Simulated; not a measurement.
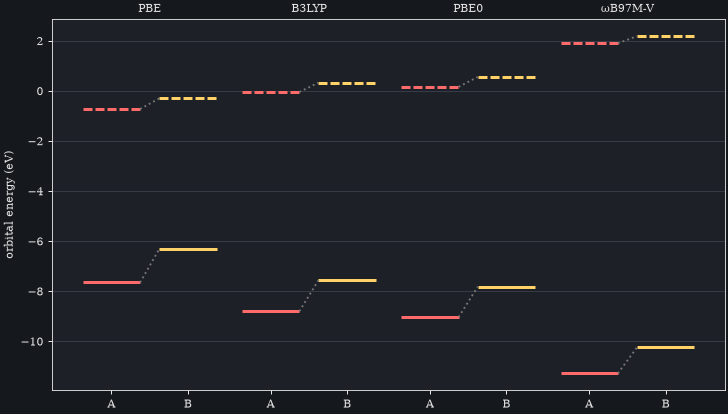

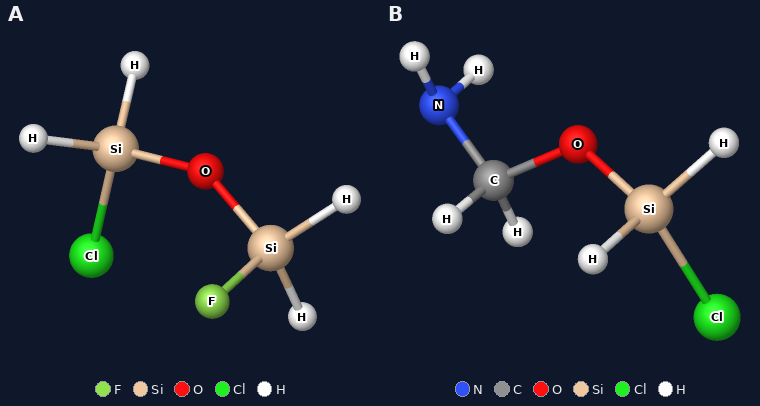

One change: A, Si₂H₄OClF (SMILES F[SiH2]O[SiH2]Cl), becomes B, CH₆ClNOSi (SMILES NCO[SiH2]Cl). SiH₂F (bound through Si) on O is replaced by CH₄N (bound through C). HOMO (solid) and LUMO (dashed) computed in def2-TZVPP at PBE0-D4/def2-TZVP geometries, both minima by their frequencies, gas phase. Empty levels above zero depend strongly on the basis.

> What does the change do to HOMO and LUMO?

PBE: the HOMO rises by 1.33 eV, the LUMO rises by 0.42 eV, and the separation goes from 6.93 to 6.02 eV. B3LYP: the HOMO rises by 1.24 eV, the LUMO rises by 0.37 eV, and the separation goes from 8.76 to 7.89 eV. PBE0: the HOMO rises by 1.21 eV, the LUMO rises by 0.40 eV, and the separation goes from 9.20 to 8.38 eV. ωB97M-V: the HOMO rises by 1.04 eV, the LUMO rises by 0.28 eV, and the separation goes from 13.18 to 12.43 eV.

> Do the functionals agree on the effect?

They agree on the direction for both levels; the HOMO shift lies between 1.04 and 1.33 eV and the LUMO shift between 0.28 and 0.42 eV, while the separations themselves differ by up to 6.4 eV between functionals.

Note: one conformer of each flexible molecule.
